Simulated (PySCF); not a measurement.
# Two runs on CH₉NOSi₂

System: CH₉NOSi₂.
Method of the first run: TDDFT HF/def2-SVPD, vertical, gas phase, core orbitals frozen in the response (PySCF 2.14.0).

The geometry comes from this level: PBE0-D3(BJ)/def2-SVP. Text and figures count atoms from 1; the logs count them from 0 in places.

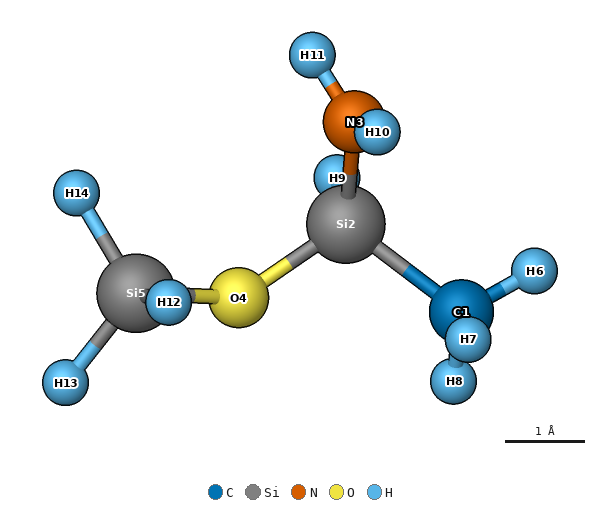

Figure 1. The structure as given in the input (ball-and-stick view, seen at a tilt; atoms are numbered from 1 in the order of the input).

## Input file, the first run
```
{"job": {"kind": "uv", "xc": "HF", "basis": "def2-SVPD", "ip": true}, "charge": 0, "multiplicity": 1}
C     -1.916108    -1.005650     0.203699
Si    -0.574131     0.007642     1.003191
N     -0.658121     1.634834     0.446521
O      0.888243    -0.726231     0.634703
Si     2.299365    -0.248225    -0.084807
H     -2.913624    -0.654367     0.507638
H     -1.846766    -0.941524    -0.894114
H     -1.816970    -2.065921     0.481340
H     -0.672565     0.045586     2.489334
H     -0.822427     1.867676    -0.525522
H     -0.213388     2.396594     0.943843
H      2.068478     0.173317    -1.502612
H      3.247165    -1.398478    -0.075467
H      2.923956     0.899836     0.644600
```

The first line tells a small driver script what to run in PySCF; the rest is the geometry in Å.

Launched with:
```bash
OMP_NUM_THREADS=1 python <driver script> task.json out
```

Hardware: 1 CPU thread, shared host.

## Output (the first run)
```
final grid: 105608 points
cycle   1  E = -750.0262445416  dE =  1.729e-01  |g| = 5.955e-01  |ddm| = 4.257e+00
cycle   2  E = -750.0946563253  dE = -6.841e-02  |g| = 3.528e-01  |ddm| = 1.350e+00
cycle   3  E = -750.1191234773  dE = -2.447e-02  |g| = 6.991e-02  |ddm| = 4.121e-01
cycle   4  E = -750.1206441280  dE = -1.521e-03  |g| = 1.109e-02  |ddm| = 2.205e-01
cycle   5  E = -750.1206862001  dE = -4.207e-05  |g| = 3.820e-03  |ddm| = 4.403e-02
cycle   6  E = -750.1206909009  dE = -4.701e-06  |g| = 8.309e-04  |ddm| = 1.017e-02
cycle   7  E = -750.1206912856  dE = -3.847e-07  |g| = 1.853e-04  |ddm| = 3.524e-03
cycle   8  E = -750.1206913098  dE = -2.425e-08  |g| = 4.298e-05  |ddm| = 8.642e-04
cycle   9  E = -750.1206913111  dE = -1.320e-09  |g| = 1.081e-05  |ddm| = 1.552e-04
cycle  10  E = -750.1206913112  dE = -9.277e-11  |g| = 3.110e-06  |ddm| = 4.149e-05
converged SCF energy = -750.1206913112

Static polarisability (au): isotropic 69.368, principal 65.247 68.359 74.497

Singlet excitations
state   eV       nm        f      main configurations
  1   7.8545    157.9   0.06078   H->L 0.50, H->L+2 0.18, H->L+3 0.10
  2   8.8878    139.5   0.00214   H-1->L+1 0.23, H-1->L+3 0.20, H-1->L 0.12
  3   9.1697    135.2   0.00375   H-2->L+1 0.29, H-2->L+3 0.26
  4   9.1882    134.9   0.00068   H->L+4 0.20, H->L+7 0.17, H->L+5 0.15
  5   9.6077    129.0   0.11298   H-1->L 0.58, H-3->L+1 0.20
  6   9.7977    126.5   0.26953   H-1->L+2 0.28, H-1->L+1 0.14, H-3->L 0.10
  7   9.8569    125.8   0.01634   H-2->L+5 0.26, H-1->L+2 0.13, H-3->L+6 0.13
  8   9.9067    125.2   0.11801   H-2->L 0.43, H-2->L+1 0.29
  9  10.0102    123.9   0.00509   H->L+2 0.18, H-1->L+2 0.08
 10  10.0388    123.5   0.00869   H-3->L 0.25, H-1->L+1 0.10, H->L+2 0.09

Triplet excitations (Tamm-Dancoff, eV): 7.2377 8.1640 8.3578 8.6454
Vertical ionisation energy (delta-SCF) = 8.7535 eV
```

For the second run the input was changed thus:
```diff
-"xc": "HF"
+"xc": "wB97X-D"
```

Predict how the results change.

The total energies belong to different methods, so their difference says nothing on which is more stable or more accurate. The HOMO goes from −11.32 to −9.63 eV. The LUMO goes from 2.39 to 1.87 eV. The lowest excitation goes from 7.85 to 6.94 eV. The strongest computed line goes from 9.80 to 8.69 eV (the strongest in each run, whichever transition that is). The method changes from HF to wB97X-D. The SCF takes 13 iterations against 10.

## Output (the second run)
```
coarse grid: 12064 points
cycle   1  E = -752.0178675367  dE =  1.872e-01  |g| = 7.813e-01  |ddm| = 4.403e+00
cycle   2  E = -751.9659265404  dE =  5.194e-02  |g| = 9.655e-01  |ddm| = 1.990e+00
cycle   3  E = -752.1403724383  dE = -1.744e-01  |g| = 8.249e-02  |ddm| = 9.707e-01
cycle   4  E = -752.1416087370  dE = -1.236e-03  |g| = 3.944e-02  |ddm| = 1.781e-01
cycle   5  E = -752.1419628881  dE = -3.542e-04  |g| = 6.925e-03  |ddm| = 8.817e-02
cycle   6  E = -752.1419749244  dE = -1.204e-05  |g| = 1.894e-03  |ddm| = 2.464e-02
cycle   7  E = -752.1419761430  dE = -1.219e-06  |g| = 4.877e-04  |ddm| = 1.080e-02
final grid: 105608 points
cycle   8  E = -752.2436920185  dE = -5.904e-05  |g| = 5.745e-03  |ddm| = 1.164e-01
cycle   9  E = -752.2436936148  dE = -1.596e-06  |g| = 5.396e-03  |ddm| = 1.980e-02
cycle  10  E = -752.2436996874  dE = -6.073e-06  |g| = 4.513e-04  |ddm| = 6.247e-03
cycle  11  E = -752.2436997412  dE = -5.383e-08  |g| = 2.388e-04  |ddm| = 1.708e-03
cycle  12  E = -752.2436997560  dE = -1.473e-08  |g| = 6.224e-05  |ddm| = 5.670e-04
cycle  13  E = -752.2436997569  dE = -9.613e-10  |g| = 2.565e-05  |ddm| = 1.600e-04
converged SCF energy = -752.2436997569

Static polarisability (au): isotropic 75.880, principal 70.135 74.206 83.297

Singlet excitations
state   eV       nm        f      main configurations
  1   6.9422    178.6   0.06865   H->L 0.75, H->L+3 0.15
  2   7.5385    164.5   0.00029   H-1->L 0.62, H-1->L+1 0.19
  3   7.8611    157.7   0.01087   H-2->L 0.30, H->L+1 0.27, H-2->L+1 0.16
  4   8.2571    150.2   0.02374   H->L+2 0.40, H-1->L+1 0.20, H-1->L 0.10
  5   8.2874    149.6   0.02814   H-1->L+1 0.35, H->L+2 0.24, H-1->L 0.17
  6   8.3592    148.3   0.04336   H->L+1 0.24, H-2->L 0.23, H-2->L+1 0.15
  7   8.4900    146.0   0.00257   H->L+4 0.35, H->L+2 0.14, H->L+8 0.09
  8   8.6880    142.7   0.11354   H-1->L+2 0.41, H->L+1 0.11, H->L+3 0.09
  9   8.7237    142.1   0.06117   H-1->L+2 0.26, H-1->L+3 0.17
 10   8.7403    141.9   0.05631   H-1->L+3 0.27, H-1->L+6 0.12, H-2->L+1 0.11

Triplet excitations (Tamm-Dancoff, eV): 6.6666 7.2768 7.5237 7.9218
Vertical ionisation energy (delta-SCF) = 10.0037 eV
```

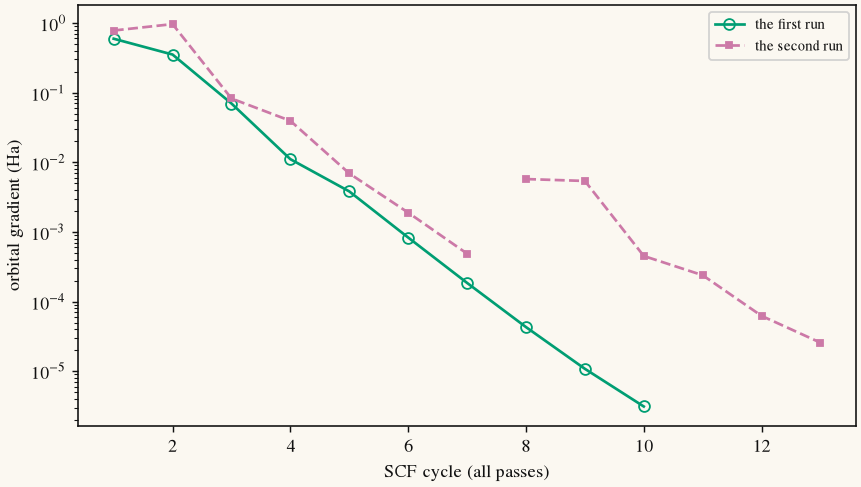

Figure 2. Convergence of the two runs: orbital gradient against the SCF cycle. A break in a curve parts two SCF passes (coarse and final grid). The first run takes 10 cycles in all, and the second run takes 13.

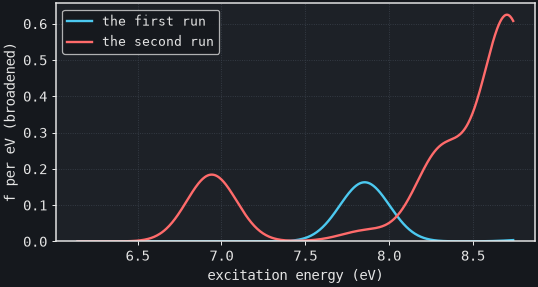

Figure 3. Absorption of the two runs from their computed states, each broadened by a Gaussian of 0.35 eV full width; the range ends where the shorter list of states ends.

## The two runs side by side

```csv
quantity,the first run,the second run
outcome,converged,converged
total energy (hartree),−750.120691,−752.243700
HOMO (eV),−11.32,−9.63
LUMO (eV),2.39,1.87
dipole moment (D),1.48,1.48
lowest excitation (eV),7.85,6.94
SCF iterations,10,13
strongest computed line (eV),9.80,8.69
basis functions,183,183
wall time (shared host),38 s,2 min
```

Hardware used for the timed runs behind this: one thread of Arm Neoverse V2. The machines were shared with other jobs.
